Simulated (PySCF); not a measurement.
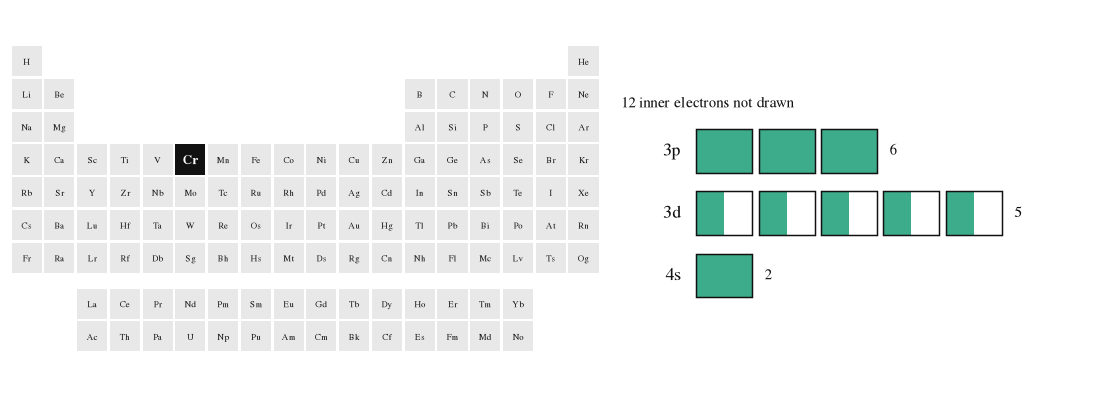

**Figure 1.** Left, the place of chromium in the periodic table; right, the outer shells of the nominal configuration: a box for each of the 2l + 1 orbitals, shaded by the share of the shell that is filled, with the electron count at the right.

# Run report: Cr⁻, atomic calculation

- system: Cr⁻, configuration 1s2 2s2 2p6 3s2 3p6 3d5 4s2, multiplicity 6.
- method: unrestricted wB97X, aug-cc-pVTZ plus 1 even-tempered diffuse shell per l, non-relativistic, point nucleus (PySCF)

**Input file**
```python
from pyscf import gto, scf, dft, mp, cc
import basis_set_exchange as bse
mol = gto.M(atom="Cr 0 0 0", charge=-1, spin=5, symmetry="D2h",
            basis=gto.basis.parse(bse.get_basis("aug-cc-pVTZ", elements=["Cr"], fmt="nwchem", augment_diffuse=1)))
mf = dft.UKS(mol, xc="WB97X")
mf.irrep_nelec = {'Ag': (6, 4), 'B1g': (1, 0), 'B2g': (1, 0), 'B3g': (1, 0), 'B1u': (2, 2), 'B2u': (2, 2), 'B3u': (2, 2)}
mf.kernel()
```

The script is an equivalent of what the driver set up; the driver started from orbitals of its own, so the log can be shorter than this script's would be, and it computed the properties (radii, ⟨L²⟩, response) afterwards. It held the occupations shell by shell, which the script's counts by irreducible representation don't always enforce.

**Log (extracts)**
```
damping factor = 0
level_shift factor = 0
DIIS = <class 'pyscf.scf.diis.CDIIS'>
diis_start_cycle = 1
diis_space = 10
diis_damp = 0
SCF conv_tol = 1e-09
SCF conv_tol_grad = None
number electrons alpha = 15  beta = 10
XC functionals = WB97X
    J.-D. Chai and M. Head-Gordon.,  J. Chem. Phys. 128, 084106 (2008)
cycle= 1 E= -1044.44272161826  delta_E= -0.027  |g|= 0.0413  |ddm|= 2.23
cycle= 2 E= -1044.45110184561  delta_E= -0.00838  |g|= 0.0214  |ddm|= 1.05
cycle= 3 E= -1044.45481568175  delta_E= -0.00371  |g|= 0.0224  |ddm|= 0.523
cycle= 4 E= -1044.45612630458  delta_E= -0.00131  |g|= 0.00904  |ddm|= 0.184
cycle= 5 E= -1044.45717657434  delta_E= -0.00105  |g|= 0.00712  |ddm|= 0.194
cycle= 6 E= -1044.39595868638  delta_E= 0.0612  |g|= 0.0815  |ddm|= 11.1
cycle= 7 E= -1044.39788668034  delta_E= -0.00193  |g|= 0.0744  |ddm|= 0.102
cycle= 8 E= -1044.39874867835  delta_E= -0.000862  |g|= 0.0727  |ddm|= 0.219
cycle= 9 E= -1044.39844896029  delta_E= 0.0003  |g|= 0.0733  |ddm|= 0.0171
cycle= 10 E= -1044.39911080553  delta_E= -0.000662  |g|= 0.0728  |ddm|= 0.271
[... 90 cycles left out ...]
cycle= 51 E= -1044.45740634518  delta_E= -0.00034  |g|= 0.00703  |ddm|= 0.115
cycle= 52 E= -1044.39879006856  delta_E= 0.0586  |g|= 0.0686  |ddm|= 10.8
cycle= 53 E= -1044.45736577647  delta_E= -0.0586  |g|= 0.0066  |ddm|= 10.8
cycle= 54 E= -1044.39912444474  delta_E= 0.0582  |g|= 0.0674  |ddm|= 10.7
cycle= 55 E= -1044.45715732901  delta_E= -0.058  |g|= 0.00874  |ddm|= 10.6
cycle= 56 E= -1044.39903581113  delta_E= 0.0581  |g|= 0.0679  |ddm|= 10.7
cycle= 57 E= -1044.45706748504  delta_E= -0.058  |g|= 0.00818  |ddm|= 10.7
cycle= 58 E= -1044.45736950931  delta_E= -0.000302  |g|= 0.00748  |ddm|= 0.107
cycle= 59 E= -1044.39895251157  delta_E= 0.0584  |g|= 0.0679  |ddm|= 10.8
cycle= 60 E= -1044.45728144081  de
```

**Outcome**

```
      quantity                      value
       outcome              not converged
  total energy         −1044.3956 hartree
kinetic energy          1042.4218 hartree
          ⟨S²⟩                      9.734
SCF iterations                        170
      hardware  1 CPU thread, shared host
      CPU time  1.7 min (integrals apart)
```

**What went wrong**

The run did not meet its convergence test in 170 iterations, so its last values are not results. ⟨S²⟩ is 9.73 where a pure state of this multiplicity has 8.75, so the determinant is spin-contaminated. Caveats: highest occupied orbital energy is positive.
